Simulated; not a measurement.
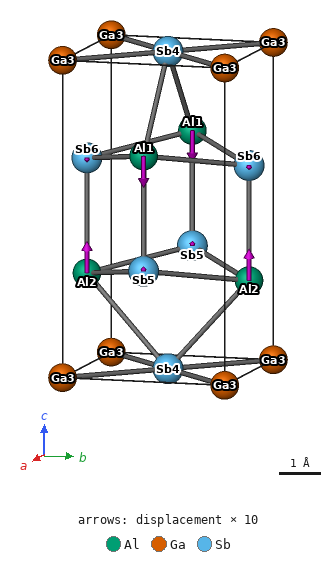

A relaxation of solid Al2GaSb3 (a generated structure, set up in P-4m2). The starting structure is drawn; purple arrows show the displacements (the part carried along by the change of the cell is left out), 10 times their true length.

A ball-and-stick model of the cell of the calculation, seen slightly off an axis.

These are results of DFT PBE, scalar-relativistic, plane waves, PAW, not measurements.

Input
```yaml
crystal:
  lattice:
    - [4.1903074149, 0.0, 0.0]
    - [0.0, 4.1903074149, 0.0]
    - [0.0, 0.0, 7.954084027]
  atoms:
    - { symbol: Al, position: [0.0, 0.5, 0.7102891232] }
    - { symbol: Al, position: [0.5, 0.0, 0.2897108768] }
    - { symbol: Ga, position: [0.0, 0.0, 0.0] }
    - { symbol: Sb, position: [0.5, 0.5, 0.0] }
    - { symbol: Sb, position: [0.0, 0.5, 0.3474610648] }
    - { symbol: Sb, position: [0.5, 0.0, 0.6525389352] }
basis:
  ecutwfc: 420
kpoints:
  mp_grid: { grid: [10, 10, 6] }
hamiltonian:
  xc: pbe
scf:
  occupations: { method: gaussian, width: 0.1 }
output:
  forces: true
  stress: true
  eigenvalues: true
  write_density: true
  write_potential: true
  elf: true
  volumetric_format: npy
relax:
  adjacent_minimum: "off"
  f_tol: 0.01
  max_steps: 80
  cell: { stress_tol: 0.05 }
```

Command:
```bash
dft run input.yaml --threads 1 --pin off --max-ram 2560MiB --backend cpu --events-out ev --progress --plain --runs-dir out
```

Q: Which element moves most?

A: Aluminium: up to 0.081 Å, against 0.012 Å for antimony.

Q: What happened in the run?

A: The largest moves relative to the cell, 0.081 Å, are those of Al1 and Al2. Al2 goes along +c. By element the largest moves are Al 0.081 Å, Sb 0.012 Å. Ga stays in place. Cell: a = b 4.190 → 4.119 Å (−1.7 %), c 7.954 → 8.279 Å (+4.1 %). Volume +0.6 %. Near-neighbour distances that change, for instance: Al1–Sb4 3.114 → 3.223 Å, Al1–Sb6 2.998 → 2.941 Å, Ga3–Sb4 2.963 → 2.913 Å, Al1–Sb5 2.886 → 2.911 Å. The space group stays P-4m2 (No. 115). Over 7 accepted moves (9 points after the start) the energy falls by 3.9 meV per atom. Largest force component: 0.094 eV/Å at the start, 0.0024 eV/Å at the end. The pressure goes from 0.20 to 0.01 GPa. The line search rejected the trial step at point 5 of the run, counted from 0. At 1 point the geometry stayed and the basis and grid were re-selected for the new cell (energy shift of 0.1 meV per atom at most each time). The run took 7.2 min on 1 thread of Arm Neoverse V2, with other jobs on the host, peak memory 0.61 GiB.
